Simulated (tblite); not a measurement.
# Frequency calculation of C4H14AlP

System: C4H14AlP.
Method: GFN2-xTB harmonic vibrations, gas phase (tblite 0.8.0).

It belongs to a series of runs on one base structure; here: phosphine turned into its AlH3 adduct.

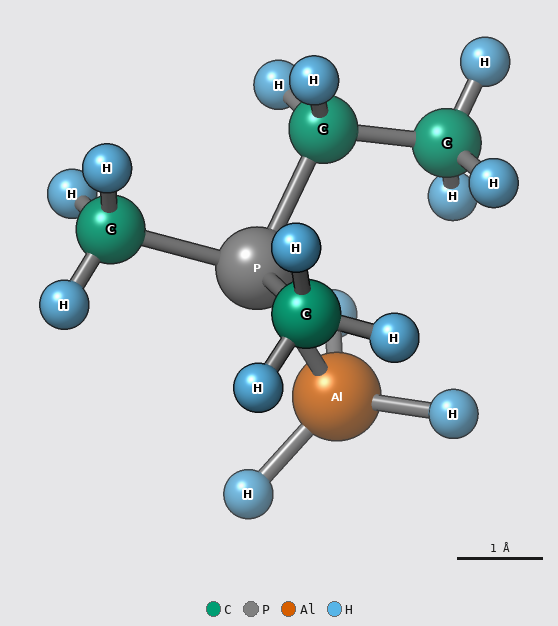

*The structure (ball-and-stick view, seen at a tilt). Sticks mark near contacts.*

Bond lengths as drawn: Al–H 1.57 to 1.58 Å, Al–P 2.49 Å, C–C 1.52 Å, C–H 1.09 Å and C–P 1.83 to 1.84 Å.

### Input file
```
{"job": {"kind": "ir", "xc": "GFN2-xTB", "basis": "xTB"}, "charge": 0, "multiplicity": 1}
C      1.036341     1.917918     0.154261
C     -0.332631     1.378649    -0.239209
P     -0.321646    -0.461374    -0.163082
C     -2.019559    -0.862629    -0.744855
C     -0.476906    -0.785695     1.632417
Al     1.904001    -1.279322    -0.934206
H      1.082579     2.996513     0.015781
H      1.802771     1.447919    -0.465303
H      1.256375     1.694993     1.196019
H     -1.122372     1.781892     0.403114
H     -0.556589     1.654789    -1.273562
H     -2.199081    -1.926771    -0.602616
H     -2.763605    -0.289493    -0.193503
H     -2.095966    -0.636873    -1.806539
H      0.473328    -0.559363     2.112299
H     -0.687539    -1.844335     1.775752
H     -1.272688    -0.189338     2.077518
H      2.066972    -0.353401    -2.195694
H      2.676134    -0.881061     0.382372
H      1.544933    -2.792341    -1.133999
```

The first line tells a small driver script what to run in tblite; the rest is the geometry in Å.

Run on 1 CPU thread, shared host.

Command:
```bash
OMP_NUM_THREADS=1 python <driver script> task.json out
```

### Output
```
mode    cm-1     km/mol
  1      30.6      0.14
  2      70.5      0.04
  3      83.2      0.09
  4     141.6      0.03
  5     162.3      0.30
  6     176.3      0.22
  7     181.7      0.37
  8     199.8      0.48
  9     234.2      0.06
 10     244.4      0.04
 11     301.2      0.60
 12     346.2      2.44
 13     382.9      3.83
 14     401.4      5.93
 15     683.4      0.92
 16     730.3    813.58
 17     737.3    103.27
 18     746.7     13.54
 19     751.0    179.96
 20     761.6    182.28
 21     766.6    280.90
 22     814.7     21.39
 23     848.2     29.10
 24     886.3     42.92
 25     922.6     58.14
 26     997.0     13.72
 27    1013.9      2.88
 28    1074.1      4.44
 29    1213.2      1.67
 30    1251.4      1.91
 31    1309.7      5.65
 32    1316.5      3.20
 33    1402.5      6.13
 34    1419.5      1.80
 35    1432.9      4.07
 36    1438.3      4.32
 37    1439.2      2.01
 38    1446.4      6.97
 39    1472.2      6.06
 40    1487.3      4.71
 41    1631.1    260.77
 42    1648.9    281.80
 43    1681.0    359.05
 44    2919.3     23.89
 45    2946.0     12.92
 46    2982.0     13.05
 47    2985.7      8.88
 48    2992.7     12.67
 49    3005.6      2.93
 50    3011.9     11.68
 51    3012.7      7.35
 52    3016.8      8.27
 53    3023.3     37.93
 54    3033.4     18.34
```

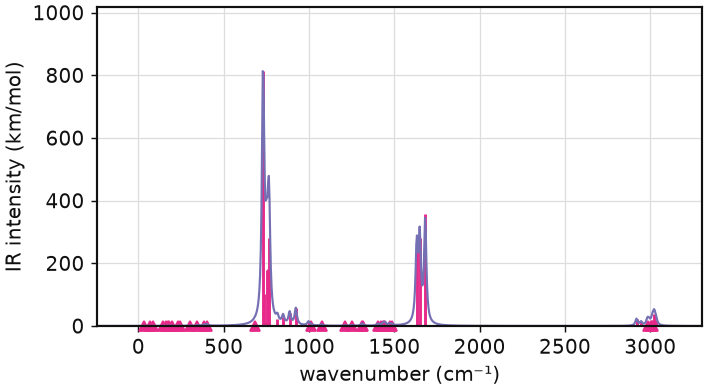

*Harmonic infrared spectrum, unscaled: sticks (degenerate modes added up, dark ones marked on the axis) with a Lorentzian envelope of 16 cm⁻¹ full width, scaled to the tallest stick.*

54 modes from 31 to 3033 cm⁻¹, none imaginary. The strongest line is at 730 cm⁻¹ (814 km/mol).

### Key numbers

| quantity | value |
| --- | --- |
| outcome | converged |
| total energy | −525.4592 eV |
| zero-point energy | 98.9400 kcal/mol |
| wall time | 0.83 s |
| peak memory | 0.18 GiB |

Hardware used: one thread of Intel Xeon 6975P-C. The machine was shared with other jobs.
